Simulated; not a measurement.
CH$_{5}$B···HCl

The calculation's input:

```
crystal:
  periodic: [false, false, false]
  atoms:
    - { symbol: B, position_ang: [0.010619, 0.463837, -0.375396] }
    - { symbol: Cl, position_ang: [0.097492, -0.015005, 2.645141] }
    - { symbol: C, position_ang: [1.419205, 0.008985, -0.840933] }
    - { symbol: H, position_ang: [1.553329, -1.079255, -0.917158] }
    - { symbol: H, position_ang: [1.474607, 0.39871, -1.880052] }
    - { symbol: H, position_ang: [2.261757, 0.465125, -0.299724] }
    - { symbol: H, position_ang: [-0.983794, -0.190974, -0.585243] }
    - { symbol: H, position_ang: [-0.143661, 1.566687, 0.081271] }
    - { symbol: H, position_ang: [-0.088654, 1.05199, 1.867594] }
basis:
  gaussian: { orbitals: def2-SVP }
hamiltonian:
  xc: pbe0
relax:
  f_tol: 0.03
  max_steps: 50
output:
  orbitals: {}
```

Launched as:

```sh
dft run input.yaml --threads 1 --pin off --max-ram 2048MiB --backend cpu --events-out ev --progress --plain --runs-dir out
```

The fields are those of the run's last geometry, not of the input's.

All numbers below come from an electronic-structure code, RKS PBE0/def2-SVP.

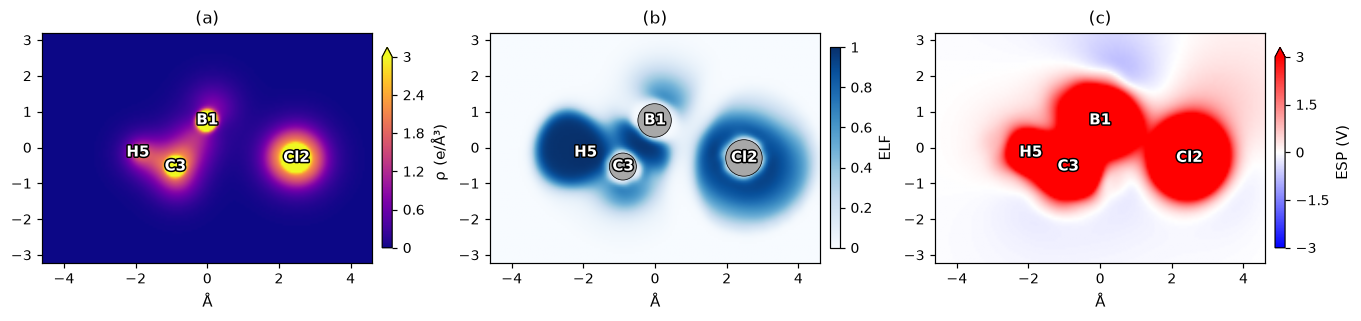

Figure 1. (a) total electron density; (b) ELF; (c) molecular electrostatic potential on the plane of atoms B1, C3 and H5. Grey discs cover the atomic cores in the ELF map.

Q: What does the map show?

A:
- Atoms in the plane: B, Cl, C and H.
- B1···Cl2 (2.71 Å): the density falls to about 0.13 e/Å³ on the way; the ELF peaks at about 0.90 in the valence shell of Cl, 0.9 Å from its nucleus, and is about 0.40 at the midpoint.
- C–B (1.56 Å): ρ is about 1.4 e/Å³ halfway; the ELF peaks at about 1 between the atoms; localised, covalent bonding.
- C–H (1.11 Å): the density is about 1.8 e/Å³ at the midpoint; the ELF climbs to about 1 towards the hydrogen, as it does in any bond to H: an ordinary covalent bond to hydrogen.
- The ELF also peaks beside Cl2, away from the bonds: lone-pair regions.
- Outside the dense part of the complex the potential is most negative (−0.7 V) near H8, which lies off the plane.

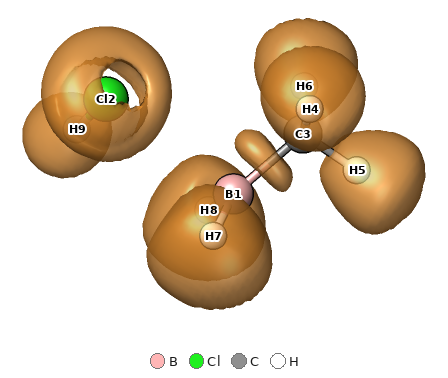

Figure 2. Isosurface of the ELF at 0.85 (orange), seen across its widest extent. Core shells and regions of very low density are left out.

Q: Where are the electrons localised?

A: At this value the surface marks out one region between bonded B–C atoms (shared pairs), six regions around hydrogen nuclei and one ring or bowl of non-bonding electrons around Cl.

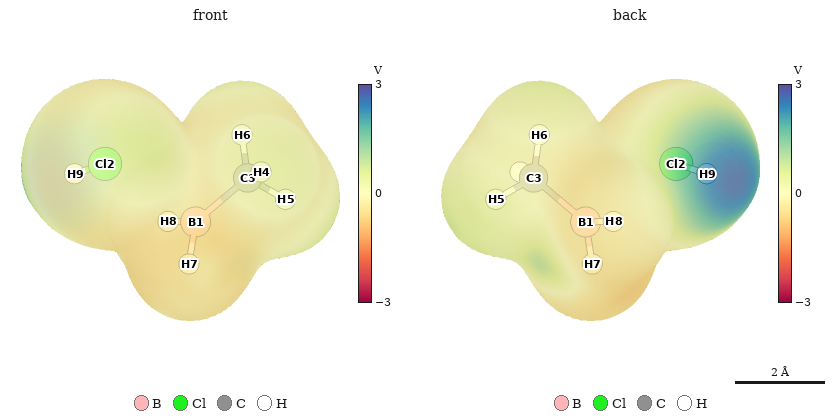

Figure 3. The electrostatic potential painted on the density surface at 0.002 e/bohr³, seen from the front and from behind; red is negative and blue positive.

Q: Describe the electrostatic potential map.

A: The most negative region (about −0.7 V, or −16 kcal/mol for a unit charge) lies over H7, the most positive (about +2.6 V, or +60 kcal/mol for a unit charge) over H9. Cl2 shows a σ-hole: about +0.6 V, or +14 kcal/mol for a unit charge at the tip opposite its bond, against about −0.3 V on its flanks.

The PBE0/def2-SVP relaxation behind this (9 atoms in its input) took 32 s (wall time) on one thread of Arm Neoverse V2, with a peak memory of 0.14 GiB. The host was shared, so the time is rough. The program was a development build.
